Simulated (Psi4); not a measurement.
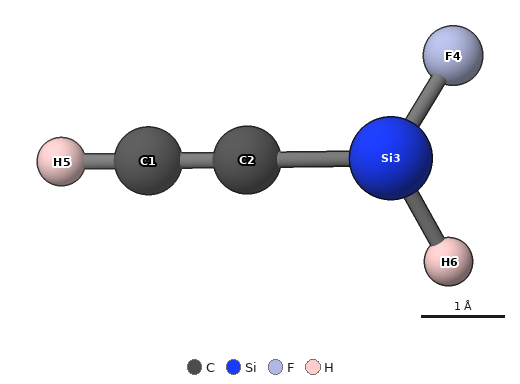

Fig. 1: The structure (ball-and-stick view, seen on its broad side; atoms are numbered from 1 in the order of the input). Bond lengths as drawn: C–C 1.21 Å, C–H 1.07 Å, C–Si 1.81 Å, F–Si 1.60 Å and H–Si 1.48 Å.

Single-point calculation, with input and output: C2H2FSi (part 1 of 2)

C2H2FSi, multiplicity 2, computed with CCSD/def2-SVPD, UHF (Psi4 1.11).

The geometry comes from this level: PBE0-D4/def2-TZVP.

The input (job.json):
```
{
  "schema_name": "qcschema_input",
  "schema_version": 1,
  "molecule": {
    "schema_name": "qcschema_molecule",
    "schema_version": 2,
    "symbols": ["C", "C", "Si", "F", "H", "H"],
    "geometry": [0.22317666, -1.28501376, -3.03433324, 0.22752303, -0.40383447, -0.92615477, 0.63929435, 0.88193518, 2.20871189, -0.90328909, -0.77913408, 4.20804213, 0.18953953, -2.05828969, -4.89495758, -0.29687597, 3.52320539, 2.35138622],
    "molecular_charge": 0,
    "molecular_multiplicity": 2,
    "fix_symmetry": "c1",
    "fix_com": true,
    "fix_orientation": true
  },
  "driver": "energy",
  "model": {
    "method": "ccsd",
    "basis": "def2-SVPD"
  },
  "keywords": {
    "reference": "uhf",
    "puream": true,
    "e_convergence": 1e-09,
    "d_convergence": 1e-08,
    "scf_type": "pk",
    "num_frozen_docc": 8,
    "maxiter": 100
  }
}
```

Run as:
```bash
psi4 --qcschema job.json -n 1 --memory 2200MB
```

Output:
```
Psi4 1.11 release

   => Loading Basis Set <=

    Name: DEF2-SVPD
    Role: ORBITAL
    Keyword: BASIS

         ---------------------------------------------------------
                                   SCF
                              UHF Reference
                        1 Threads,   2098 MiB Core
         ---------------------------------------------------------

  ==> Geometry <==

    Molecular point group: c1
    Full point group: C1

    Geometry (in Bohr), charge = 0, multiplicity = 2:

       Center              X                  Y                   Z               Mass
    ------------   -----------------  -----------------  -----------------  -----------------
         C            0.223176660000    -1.285013760000    -3.034333240000    12.000000000000
         C            0.227523030000    -0.403834470000    -0.926154770000    12.000000000000
         SI           0.639294350000     0.881935180000     2.208711890000    27.976926534650
         F           -0.903289090000    -0.779134080000     4.208042130000    18.998403162730
         H            0.189539530000    -2.058289690000    -4.894957580000     1.007825032230
         H           -0.296875970000     3.523205390000     2.351386220000     1.007825032230

  Running in c1 symmetry.

  Rotational constants: A =      0.66669  B =      0.09346  C =      0.08448 [cm^-1]
  Rotational constants: A =  19986.78503  B =   2801.73663  C =   2532.61294 [MHz]
  Nuclear repulsion =  130.576000817599237

  Charge       = 0
  Multiplicity = 2
  Electrons    = 37
  Nalpha       = 19
  Nbeta        = 18

  ==> Algorithm <==

  SCF Algorithm Type is PK.
  DIIS enabled.
  MOM disabled.
  Fractional occupation disabled.
  Guess Type is SAD.
  Energy threshold   = 1.00e-09
  Density threshold  = 1.00e-08
  Integral threshold = 1.00e-12

  ==> Primary Basis <==

  Basis Set: DEF2-SVPD
    Blend: DEF2-SVPD
    Number of shells: 43
    Number of basis functions: 103
    Number of Cartesian functions: 111
    Spherical Harmonics?: true
    Max angular momentum: 2

  ==> Integral Setup <==

  Using in-core PK algorithm.
   Calculation information:
      Number of atoms:                   6
      Number of AO shells:              43
      Number of primitives:             75
      Number of atomic orbitals:       111
      Number of basis functions:       103

      Integral cutoff                 1.00e-12
      Number of threads:                 1

  Performing in-core PK
  Using 28692092 doubles for integral storage.
  We computed 418945 shell quartets total.
  Whereas there are 447931 unique shell quartets.

  ==> DiskJK: Disk-Based J/K Matrices <==

    J tasked:                  Yes
    K tasked:                  Yes
    wK tasked:                  No
    Memory [MiB]:             1573
    Schwarz Cutoff:          1E-12

  Minimum eigenvalue in the overlap matrix is 4.2259015094E-05.
  Reciprocal condition number of the overlap matrix is 5.8873050825E-06.
    Using symmetric orthogonalization.

  ==> Pre-Iterations <==

  SCF Guess: Superposition of Atomic Densities via on-the-fly atomic UHF (no occupation information).

   -------------------------
    Irrep   Nso     Nmo
   -------------------------
     A        103     103
   -------------------------
    Total     103     103
   -------------------------

  ==> Iterations <==

                        Total Energy        Delta E     RMS |[F,P]|

   @UHF iter SAD:  -463.88060358418761   -4.63881e+02   0.00000e+00
   @UHF iter   1:  -464.89746795230224   -1.01686e+00   3.96548e-03 ADIIS/DIIS
   @UHF iter   2:  -464.98214984057563   -8.46819e-02   2.22281e-03 ADIIS/DIIS
   @UHF iter   3:  -465.00680443243760   -2.46546e-02   4.46633e-04 ADIIS/DIIS
   @UHF iter   4:  -465.01050585303869   -3.70142e-03   2.04709e-04 ADIIS/DIIS
   @UHF iter   5:  -465.01125079086773   -7.44938e-04   8.04096e-05 DIIS
   @UHF iter   6:  -465.01144262702121   -1.91836e-04   4.05163e-05 DIIS
   @UHF iter   7:  -465.01148490058176   -4.22736e-05   3.22201e-05 DIIS
   @UHF iter   8:  -465.01151949722669   -3.45966e-05   2.69430e-05 DIIS
   @UHF iter   9:  -465.01156137658518   -4.18794e-05   2.46445e-05 DIIS
   @UHF iter  10:  -465.01163005224566   -6.86757e-05   2.15498e-05 DIIS
   @UHF iter  11:  -465.01175772408544   -1.27672e-04   1.28487e-05 DIIS
   @UHF iter  12:  -465.01179509364789   -3.73696e-05   5.97236e-06 DIIS
   @UHF iter  13:  -465.01179839412441   -3.30048e-06   3.77838e-06 DIIS
   @UHF iter  14:  -465.01179978897380   -1.39485e-06   2.24923e-06 DIIS
   @UHF iter  15:  -465.01180005510588   -2.66132e-07   1.42033e-06 DIIS
   @UHF iter  16:  -465.01180024560000   -1.90494e-07   6.82285e-07 DIIS
   @UHF iter  17:  -465.01180027579687   -3.01969e-08   2.19518e-07 DIIS
   @UHF iter  18:  -465.01180027773290   -1.93603e-09   9.64128e-08 DIIS
   @UHF iter  19:  -465.01180027797238   -2.39481e-10   3.92867e-08 DIIS
   @UHF iter  20:  -465.01180027799603   -2.36469e-11   1.69232e-08 DIIS
   @UHF iter  21:  -465.01180027800967   -1.36424e-11   7.62987e-09 DIIS
  Energy and wave function converged.

  ==> Post-Iterations <==

   @Spin Contamination Metric:   6.981115846E-02
   @S^2 Expected:                7.500000000E-01
   @S^2 Observed:                8.198111585E-01
   @S   Expected:                5.000000000E-01
   @S   Observed:                5.000000000E-01

    Orbital Energies [Eh]
    ---------------------

    Alpha Occupied:

       1A    -68.833736     2A    -26.294599     3A    -11.274905
       4A    -11.236202     5A     -6.195866     6A     -4.311584
       7A     -4.304459     8A     -4.302743     9A     -1.573521
      10A     -1.036761    11A     -0.807408    12A     -0.745506
      13A     -0.687342    14A     -0.680877    15A     -0.660388
      16A     -0.539328    17A     -0.448781    18A     -0.429640
      19A     -0.349962

    Alpha Virtual:

      20A      0.080549    21A      0.091567    22A      0.113612
      23A      0.120871    24A      0.136100    25A      0.170049
      26A      0.189171    27A      0.199082    28A      0.212012
      29A      0.221965    30A      0.240281    31A      0.241179
      32A      0.286741    33A      0.298795    34A      0.308725
      35A      0.320388    36A      0.323852    37A      0.345692
      38A      0.361043    39A      0.373030    40A      0.378385
      41A      0.386311    42A      0.409343    43A      0.419741
      44A      0.443183    45A      0.451751    46A      0.464329
      47A      0.484495    48A      0.521646    49A      0.545937
      50A      0.558982    51A      0.574114    52A      0.601979
      53A      0.614256    54A      0.642508    55A      0.708603
      56A      0.719896    57A      0.783930    58A      0.797300
      59A      0.812280    60A      0.825852    61A      0.842835
      62A      0.861729    63A      0.892645    64A      0.972185
      65A      1.014756    66A      1.022797    67A      1.055903
      68A      1.085651    69A      1.106147    70A      1.148881
      71A      1.236958    72A      1.269509    73A      1.300130
      74A      1.320934    75A      1.334882    76A      1.364544
      77A      1.488631    78A      1.701111    79A      1.737503
      80A      1.758461    81A      1.801989    82A      1.872478
      83A      1.955885    84A      1.960471    85A      1.988820
      86A      2.051938    87A      2.071460    88A      2.164110
      89A      2.172811    90A      2.316442    91A      2.323448
      92A      2.442003    93A      2.450052    94A      2.520205
      95A      3.071589    96A      3.081531    97A      3.175116
      98A      3.721309    99A      3.724407   100A      3.735873
     101A      3.781830   102A      3.961957   103A      4.122316

    Beta Occupied:

       1A    -68.827493     2A    -26.291505     3A    -11.263914
       4A    -11.244077     5A     -6.186060     6A     -4.300450
       7A     -4.298539     8A     -4.290710     9A     -1.565483
      10A     -1.029472    11A     -0.786722    12A     -0.737472
      13A     -0.679669    14A     -0.664826    15A     -0.647725
      16A     -0.526657    17A     -0.429141    18A     -0.425976

    Beta Virtual:

      19A      0.037170    20A      0.090760    21A      0.101819
      22A      0.122757    23A      0.141339    24A      0.156070
      25A      0.176562    26A      0.194265    27A      0.203478
      28A      0.219795    29A      0.229196    30A      0.244783
      31A      0.257899    32A      0.293271    33A      0.304881
      34A      0.314650    35A      0.326026    36A      0.332327
      37A      0.356426    38A      0.366010    39A      0.381817
      40A      0.386483    41A      0.410141    42A      0.415030
      43A      0.437682    44A      0.452013    45A      0.457441
      46A      0.468421    47A      0.489438    48A      0.525508
      49A      0.548485    50A      0.570429    51A      0.573487
      52A      0.604252    53A      0.614060    54A      0.660781
      55A      0.724060    56A      0.728845    57A      0.798793
      58A      0.809313    59A      0.820078    60A      0.829544
      61A      0.845757    62A      0.888272    63A      0.907837
      64A      0.987170    65A      1.023540    66A      1.039546
      67A      1.061726    68A      1.099093    69A      1.118529
      70A      1.158047    71A      1.244226    72A      1.276180
      73A      1.303544    74A      1.321899    75A      1.332123
      76A      1.367302    77A      1.494385    78A      1.704705
      79A      1.742332    80A      1.766398    81A      1.806352
      82A      1.876647    83A      1.963844    84A      1.969148
      85A      1.996995    86A      2.056273    87A      2.076777
      88A      2.163405    89A      2.172363    90A      2.315537
      91A      2.321998    92A      2.446228    93A      2.456298
      94A      2.523629    95A      3.076436    96A      3.084466
      97A      3.173661    98A      3.726008    99A      3.728573
     100A      3.740969   101A      3.783830   102A      3.966529
     103A      4.126706

    Final Occupation by Irrep:
              A
    DOCC [    18 ]
    SOCC [     1 ]
    NA   [    19 ]
    NB   [    18 ]

  @UHF Final Energy:  -465.01180027800967

   => Energetics <=

    Nuclear Repulsion Energy =            130.5760008175992368
    One-Electron Energy =                -902.2661058456442333
    Two-Electron Energy =                 306.6783047500352950
    Total Energy =                       -465.0118002780096731

  UHF NO Occupations:
  HONO-2 :   17  A 1.9908396
  HONO-1 :   18  A 1.9759491
  HONO-0 :   19  A 1.0000000
  LUNO+0 :   20  A 0.0240509
  LUNO+1 :   21  A 0.0091604
  LUNO+2 :   22  A 0.0008415
  LUNO+3 :   23  A 0.0006619

Computation Completed

Properties will be evaluated at   0.000000,   0.000000,   0.000000 [a0]

Properties computed using the SCF density matrix

 Multipole Moments:

 ------------------------------------------------------------------------------------
     Multipole            Electronic (a.u.)      Nuclear  (a.u.)        Total (a.u.)
 ------------------------------------------------------------------------------------

 L = 1.  Multiply by 2.5417464519 to convert [e a0] to [Debye]
 Dipole X            :         -3.1342999            3.4173808            0.2830808
 Dipole Y            :          3.5074073           -3.3332879            0.1741195
 Dipole Z            :        -43.1976861           42.4878462           -0.7098399
 Magnitude           :                                                    0.7837889

 ------------------------------------------------------------------------------------

	total time  =          6 seconds =       0.10 minutes
 MINTS: Wrapper to libmints.

   Calculation information:
      Number of threads:                 1
      Number of atoms:                   6
      Number of AO shells:              43
      Number of SO shells:              43
      Number of primitives:             75
      Number of atomic orbitals:       111
      Number of basis functions:       103

      Number of irreps:                  1
      Integral cutoff                 1.00e-12
      Number of functions per irrep: [ 103 ]

 OEINTS: Overlap, kinetic, potential, dipole, and quadrupole integrals
         stored in file 35.

      Computing two-electron integrals...done
      Computed 13309379 non-zero two-electron integrals.
        Stored in file 33.
```

Cost: the Psi4 run behind this (6 atoms in its input) needed 3.1 min (wall time) on one thread of Intel Xeon Platinum 8175M (Skylake/Cascade Lake). The host was shared, so the time is rough.
